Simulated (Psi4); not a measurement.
# C2HCl2F (SMILES FC=C(Cl)Cl): wB97M-V/6-31G(d) (spherical functions)

Aim: the vertical singlet–triplet gap of C2HCl2F at wB97M-V/6-31G* (spherical functions), from 2 runs. 

Program for the calculation: Psi4 1.11.

## (1) Starting point

C2HCl2F has 6 atoms, charge 0, and is taken as a singlet. As SMILES, `FC=C(Cl)Cl`. The coordinates come from a PBE0-D4/def2-TZVP relaxation.

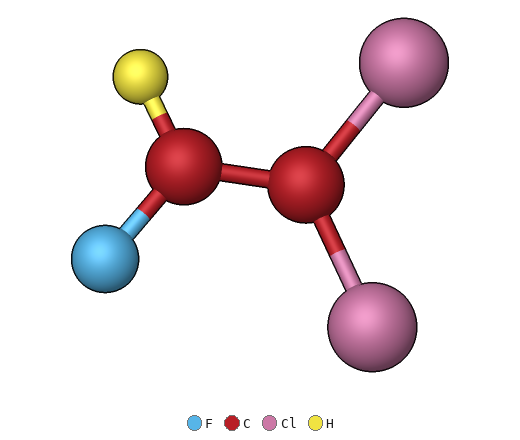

Viewed from a chosen angle; fluorine blue, carbon red, chlorine pink, hydrogen yellow.

## (2) The energy at wB97M-V/6-31G(d) (spherical functions)

run.py reads:

```python
import psi4

psi4.set_memory(2200000000)
psi4.set_num_threads(1)
psi4.set_output_file('run.log', False)

molecule = psi4.geometry("""
F
C 1 1.325206
C 2 1.326354 1 121.79508
Cl 3 1.703412 2 122.69012 1 0.00382
Cl 3 1.710818 2 120.15842 1 -179.99565
H 2 1.081868 1 114.77961 3 -179.99981
units angstrom
symmetry c1
""")

options = {'basis': '6-31G*', 'reference': 'rks', 'puream': True, 'e_convergence': 1e-09, 'd_convergence': 1e-08, 'scf_type': 'pk', 'dft_radial_points': 99, 'dft_spherical_points': 590}
psi4.set_options(options)

e_tot = psi4.energy('wb97m-v')
print(f'wb97m-v energy: {e_tot:.10f} Eh')
```

Run with:

```bash
$ python run.py
```

run.log:

```text
h
    h
    h

    -----------------------------------------------------------------------

    Memory:     2.0 GiB
    Threads:    1
                ecpint, einsums, f̶o̶r̶t̶e̶, gauxc, gcp, g̶d̶m̶a̶, geometric, g̶p̶u̶_̶d̶f̶c̶c̶,
                i̶n̶t̶e̶g̶r̶a̶t̶o̶r̶x̶x̶, i̶p̶i̶, libefp, m̶d̶i̶, m̶p̶2̶d̶, m̶r̶c̶c̶, ooo,
                o̶p̶e̶n̶f̶e̶r̶m̶i̶o̶n̶p̶s̶i̶4̶, pcmsolver, p̶s̶i̶4̶f̶o̶c̶k̶c̶i̶, p̶s̶i̶x̶a̶s̶,
                p̶y̶e̶i̶n̶s̶u̶m̶s̶, r̶e̶s̶p̶, s̶i̶m̶i̶n̶t̶, s̶n̶s̶m̶p̶2̶,
                v̶2̶r̶d̶m̶_̶c̶a̶s̶s̶c̶f̶

   => Loading Basis Set <=

    Name: 6-31G*
    Role: ORBITAL
    Keyword: BASIS

         ---------------------------------------------------------
                                   SCF
                              RKS Reference
                        1 Threads,   2098 MiB Core
         ---------------------------------------------------------

  ==> Geometry <==

    Molecular point group: c1
    Full point group: C1

    Geometry (in Angstrom), charge = 0, multiplicity = 1:

       Center              X                  Y                   Z               Mass
    ------------   -----------------  -----------------  -----------------  -----------------
         F            0.000005162069     1.258762646742    -1.910441586532    18.998403162730
         C            0.000005162069     1.258762646742    -0.585235586532    12.000000000000
         C            0.000005162069     0.131444060732     0.113597540154    12.000000000000
         CL           0.000100742324    -1.405841063136    -0.620137344216    34.968852682000
         CL          -0.000107144605     0.180307109826     1.823717599958    34.968852682000
         H            0.000001904782     2.241019481768    -0.131793330607     1.007825032230

  Running in c1 symmetry.

  Rotational constants: A =      0.13745  B =      0.08209  C =      0.05139 [cm^-1]
  Rotational constants: A =   4120.54592  B =   2460.93457  C =   1540.74663 [MHz]
  Nuclear repulsion =  265.257517914715777

  Charge       = 0
  Multiplicity = 1
  Electrons    = 56
  Nalpha       = 28
  Nbeta        = 28

  ==> Algorithm <==

  SCF Algorithm Type is PK.
  DIIS enabled.
  MOM disabled.
  Fractional occupation disabled.
  Guess Type is SAD.
  Energy threshold   = 1.00e-09
  Density threshold  = 1.00e-08
  Integral threshold = 1.00e-12

  ==> Primary Basis <==

  Basis Set: 6-31G*
    Blend: 6-31G*
    Number of shells: 36
    Number of basis functions: 80
    Number of Cartesian functions: 85
    Spherical Harmonics?: true
    Max angular momentum: 2

  ==> DFT Potential <==

   => LibXC <=

    Version 7.1.2

   => Composite Functional: WB97M-V <=

    wB97M-V Hyb-GGA Exchange-Correlation Functional

    Deriv               =              1
    GGA                 =           TRUE
    Meta                =           TRUE

    Exchange Hybrid     =           TRUE
    MP2 Hybrid          =          FALSE

   => Exchange-Correlation Functionals <=

    1.0000   wB97M-V exchange-correlation functional

   => Exact (HF) Exchange <=

    0.8500            HF,LR [omega = 0.3000]
    0.1500               HF

   => LibXC Density Thresholds  <==

    XC_HYB_MGGA_XC_WB97M_V:  1.00E-13

   => VV10 Non-Local Parameters <=

    VV10 B              =     6.0000E+00
    VV10 C              =     1.0000E-02

   => Molecular Quadrature <=

    Radial Scheme          =       TREUTLER
    Pruning Scheme         =           NONE
    Nuclear Scheme         =       TREUTLER

    Blocking Scheme        =         OCTREE
    BS radius alpha        =              1
    Pruning alpha          =              1
    Radial Points          =             99
    Spherical Points       =            590
    Total Points           =         324553
    Total Blocks           =           2430
    Max Points             =            256
    Max Functions          =             78
    Weights Tolerance      =       1.00E-15

  ==> Integral Setup <==

  Using in-core PK algorithm.
   Calculation information:
      Number of atoms:                   6
      Number of AO shells:              36
      Number of primitives:            103
      Number of atomic orbitals:        85
      Number of basis functions:        80

      Integral cutoff                 1.00e-12
      Number of threads:                 1

  Performing in-core PK
  Using 15751260 doubles for integral storage.
  We computed 191905 shell quartets total.
  Whereas there are 222111 unique shell quartets.

  Computing range-separated integrals for PK
  We computed 191905 wK shell quartets total.
  Whereas there are 222111 wK unique shell quartets.

  ==> DiskJK: Disk-Based J/K Matrices <==

    J tasked:                  Yes
    K tasked:                  Yes
    wK tasked:                 Yes
    Omega:               3.000E-01
    Memory [MiB]:              312
    Schwarz Cutoff:          1E-12

  Cached 50.0% of DFT collocation blocks in 0.737 [GiB].

  Minimum eigenvalue in the overlap matrix is 4.4423975164E-03.
  Reciprocal condition number of the overlap matrix is 1.0111623375E-03.
    Using symmetric orthogonalization.

  ==> Pre-Iterations <==

  SCF Guess: Superposition of Atomic Densities via on-the-fly atomic UHF (no occupation information).

   -------------------------
    Irrep   Nso     Nmo
   -------------------------
     A         80      80
   -------------------------
    Total      80      80
   -------------------------

  ==> Iterations <==

                        Total Energy        Delta E     RMS |[F,P]|

   @RKS iter SAD: -1096.70446485459865   -1.09670e+03   0.00000e+00
   @RKS iter   1: -1096.83451769817293   -1.30053e-01   3.44176e-03 ADIIS/DIIS
   @RKS iter   2: -1096.85701936937949   -2.25017e-02   2.56849e-03 ADIIS/DIIS
   @RKS iter   3: -1096.87167510042718   -1.46557e-02   6.75123e-04 ADIIS/DIIS
   @RKS iter   4: -1096.87300969029002   -1.33459e-03   1.30099e-04 ADIIS/DIIS
   @RKS iter   5: -1096.87308414336485   -7.44531e-05   4.73392e-05 DIIS
   @RKS iter   6: -1096.87309304437031   -8.90101e-06   8.22344e-06 DIIS
   @RKS iter   7: -1096.87309371873312   -6.74363e-07   4.12228e-06 DIIS
   @RKS iter   8: -1096.87309379483372   -7.61006e-08   1.43591e-06 DIIS
   @RKS iter   9: -1096.87309380189072   -7.05700e-09   3.46761e-07 DIIS
   @RKS iter  10: -1096.87309380249144   -6.00721e-10   6.30852e-08 DIIS
   @RKS iter  11: -1096.87309380251827   -2.68301e-11   1.90221e-08 DIIS
   @RKS iter  12: -1096.87309380252213   -3.86535e-12   4.75613e-09 DIIS
  Energy and wave function converged.

  ==> Post-Iterations <==

   Electrons on quadrature grid:
      Ntotal   =   56.0000000344 ; deviation = 3.444e-08

    Orbital Energies [Eh]
    ---------------------

    Doubly Occupied:

       1A   -101.894106     2A   -101.892269     3A    -24.949346
       4A    -10.474606     5A    -10.465282     6A     -9.673643
       7A     -9.671586     8A     -7.379542     9A     -7.377518
      10A     -7.369537    11A     -7.369369    12A     -7.367473
      13A     -7.367326    14A     -1.382580    15A     -1.061216
      16A     -0.974319    17A     -0.880872    18A     -0.718782
      19A     -0.660591    20A     -0.629368    21A     -0.598997
      22A     -0.552459    23A     -0.516021    24A     -0.506824
      25A     -0.450762    26A     -0.437974    27A     -0.421540
      28A     -0.345336

    Virtual:

      29A      0.081654    30A      0.098979    31A      0.120396
      32A      0.216135    33A      0.279436    34A      0.376505
      35A      0.398501    36A      0.475165    37A      0.499518
      38A      0.506501    39A      0.533001    40A      0.544968
      41A      0.560930    42A      0.586105    43A      0.595592
      44A      0.624489    45A      0.683328    46A      0.699591
      47A      0.783724    48A      0.864982    49A      0.879952
      50A      0.923916    51A      0.942975    52A      0.953074
      53A      0.954934    54A      0.955681    55A      1.022470
      56A      1.061292    57A      1.142411    58A      1.164111
      59A      1.202422    60A      1.218219    61A      1.334992
      62A      1.335405    63A      1.421454    64A      1.502880
      65A      1.505081    66A      1.577588    67A      1.868279
      68A      1.875753    69A      1.916186    70A      1.932043
      71A      2.024919    72A      2.102794    73A      2.116265
      74A      2.272779    75A      2.344991    76A      2.404001
      77A      2.619486    78A      2.742233    79A      2.946334
      80A      3.171102

    Final Occupation by Irrep:
              A
    DOCC [    28 ]
    NA   [    28 ]
    NB   [    28 ]

  @RKS Final Energy: -1096.87309380252213

   => Energetics <=

    Nuclear Repulsion Energy =            265.2575179147157769
    One-Electron Energy =               -2040.3634831782799210
    Two-Electron Energy =                 737.3502940639385770
    DFT Exchange-Correlation Energy =     -59.3454610751985498
    Empirical Dispersion Energy =           0.0000000000000000
    VV10 Nonlocal Energy =                  0.2280384723018344
    Total Energy =                      -1096.8730938025219075

Computation Completed

Properties will be evaluated at   0.000000,   0.000000,   0.000000 [a0]

Properties computed using the SCF density matrix

 Multipole Moments:

 ------------------------------------------------------------------------------------
     Multipole            Electronic (a.u.)      Nuclear  (a.u.)        Total (a.u.)
 ------------------------------------------------------------------------------------

 L = 1.  Multiply by 2.5417464519 to convert [e a0] to [Debye]
 Dipole X            :          0.0000025            0.0000028            0.0000053
 Dipole Y            :         -1.5369551            2.0353226            0.4983675
 Dipole Z            :         -0.4536114            0.5768738            0.1232624
 Magnitude           :                                                    0.5133847

 ------------------------------------------------------------------------------------

	total time  =         65 seconds =       1.08 minutes
```

Standard output:

```text
wb97m-v energy: -1096.8730938025 Eh
```

Run time: 67 s. Hardware: 1 thread of Intel Xeon Platinum 8488C (Sapphire Rapids), shared host; peak memory 1.1 GiB.

[end of part 1 of 2]
